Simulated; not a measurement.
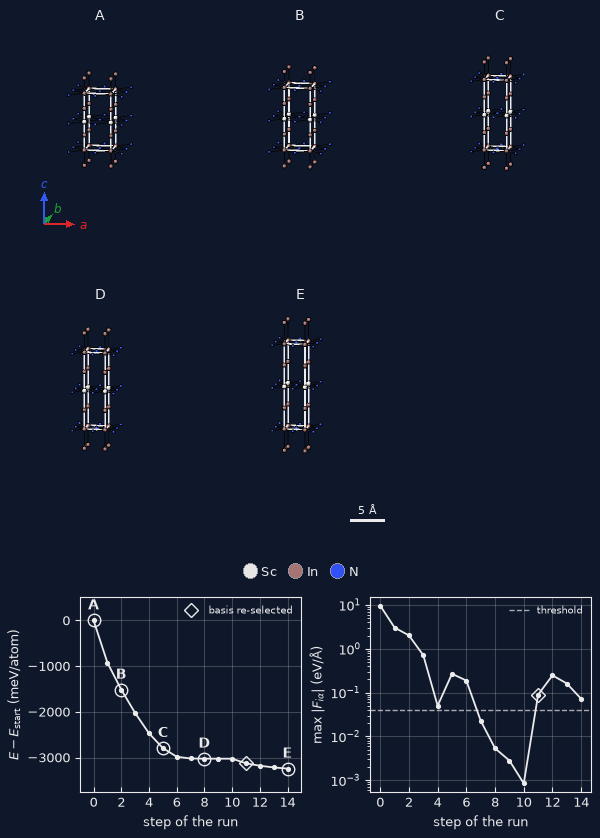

Frames of a relaxation of solid ScIn$_{3}$N$_{2}$ (a generated structure, set up in P4/mmm) (coarse preliminary run), marked on the history of the run. A ball-and-stick model of the cell of the calculation, seen slightly off an axis.

Level of theory: DFT PBE, scalar-relativistic, plane waves, PAW. (plane-wave cutoff 420 eV; k-point mesh 4 × 4 × 2; occupations gaussian; smearing width 0.1 eV; collinear spin; cell and atoms relaxed; force threshold 0.04 eV/Å; at most 70 steps)

### Describe the path.

The run was cut off at its time limit before the relaxation converged, so the last structure is only a point on the way. The largest moves relative to the cell, 0.23 Å, are those of In atoms. N and Sc stay in place. The volume changes by −9.5 %, with a = b 3.966 → 3.082 Å (−22.3 %), c 8.517 → 12.759 Å (+49.8 %). Some distances before and after: In–Sc 1.980 → 3.198 Å, In–In 2.278 → 3.182 Å, Sc–Sc 3.966 → 3.082 Å, In–N 2.805 → 2.179 Å. The space group stays P4/mmm (No. 123). After 13 accepted moves (14 points after the start) the energy has fallen by 3243 meV per atom. The largest force component goes from 9.7 to 0.072 eV/Å. The pressure goes from 26.20 to 1.37 GPa. The SCF was repeated once at an unchanged geometry on a basis and grid sized afresh for the cell, which shifted the energy by 102 meV per atom at most. The program noted that the starting moments weren't kept. From step 0 to 2: In atoms move most (0.12 Å), volume +3.9 %, energy −1516 meV per atom. From step 2 to 5: In atoms move most (0.06 Å), volume −16.0 %, energy −1277 meV per atom. From step 5 to 8: In atoms move most (0.03 Å), volume −5.8 %, energy −232 meV per atom. From step 8 to 14: In atoms move most (0.02 Å), volume +10.0 %, energy −218 meV per atom.

```
step  E − E(0), meV/atom  largest force component, eV/Å  pressure, GPa  volume, Å³/atom                      note
   0                0.00                         9.6603          26.20           22.331                          
   1             -927.30                         3.0513          15.37           22.965                          
   2            -1516.41                         2.0209           6.77           23.193                          
   3            -2026.86                         0.7149           1.74           22.557                          
   4            -2472.08                         0.0501          -0.69           21.107                          
   5            -2793.27                         0.2684          -0.32           19.484                          
   6            -2983.49                         0.1882           3.91           18.110                          
   7            -3021.45                         0.0228          -0.92           18.727                          
   8            -3025.55                         0.0053           1.10           18.358                          
   9            -3025.89                         0.0028          -0.20           18.550                          
  10            -3025.97                         0.0008           0.01           18.523                          
  11            -3127.76                         0.0897           5.18           18.523  same geometry, new basis
  12            -3180.48                         0.2476           3.76           19.058                          
  13            -3217.23                         0.1612           2.42           19.634                          
  14            -3243.40                         0.0719           1.37           20.200
```

Timing: the PBE cell relaxation behind this (6 atoms in its input) was stopped at its time limit after 11 min of wall time on one thread of AMD EPYC 7571, with a peak memory of 0.67 GiB. The command was `dft run input.yaml --threads 1 --pin off --max-ram 2560MiB --backend cpu --events-out ev --progress --plain --runs-dir out`. The host was shared, and the program was a development build.
